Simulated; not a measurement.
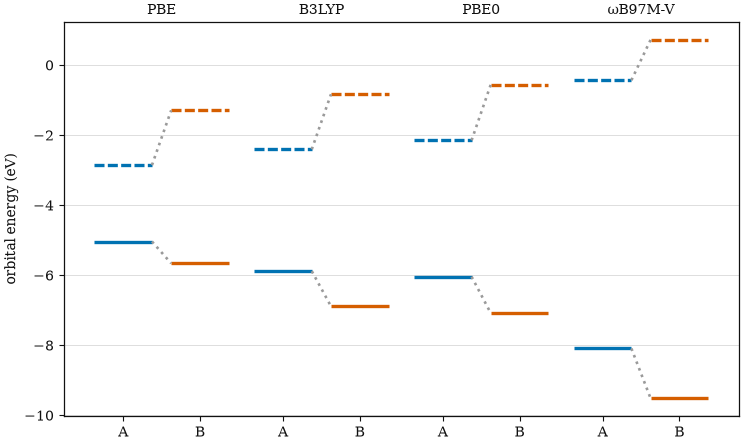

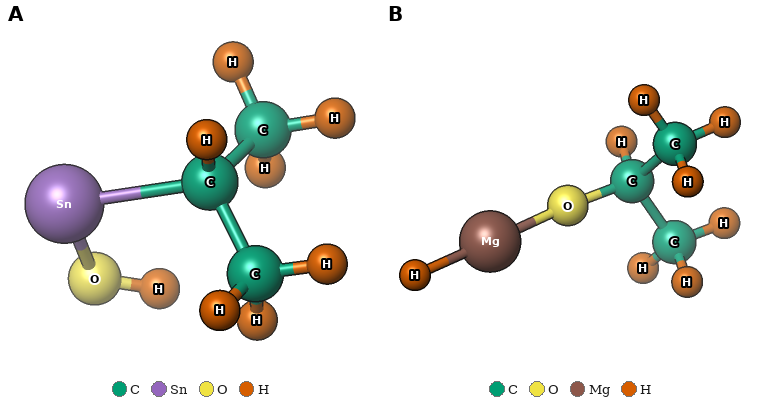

One change: A, C₃H₈OSn (SMILES C[CH](C)[Sn][OH]), becomes B, C₃H₈MgO (SMILES CC(C)[O][MgH]). SnHO (bound through Sn) on C is replaced by MgHO (bound through O). HOMO (solid) and LUMO (dashed) computed in def2-TZVPP at PBE0-D4/def2-TZVP geometries, both minima by their frequencies, gas phase. Empty levels above zero depend strongly on the basis.

**What does the change do to HOMO and LUMO?**

PBE: the HOMO falls by 0.62 eV, the LUMO rises by 1.56 eV, and the separation goes from 2.18 to 4.37 eV. B3LYP: the HOMO falls by 1.00 eV, the LUMO rises by 1.57 eV, and the separation goes from 3.48 to 6.05 eV. PBE0: the HOMO falls by 1.04 eV, the LUMO rises by 1.59 eV, and the separation goes from 3.89 to 6.53 eV. ωB97M-V: the HOMO falls by 1.42 eV, the LUMO rises by 1.15 eV, and the separation goes from 7.66 to 10.24 eV.

**Do the functionals agree on the effect?**

They agree on the direction for both levels; the HOMO shift lies between −1.42 and −0.62 eV and the LUMO shift between 1.15 and 1.59 eV, while the separations themselves differ by up to 5.9 eV between functionals.

Note: core potentials past krypton; spin-orbit coupling is left out, and with Sn it can shift these values; one conformer of each flexible molecule.
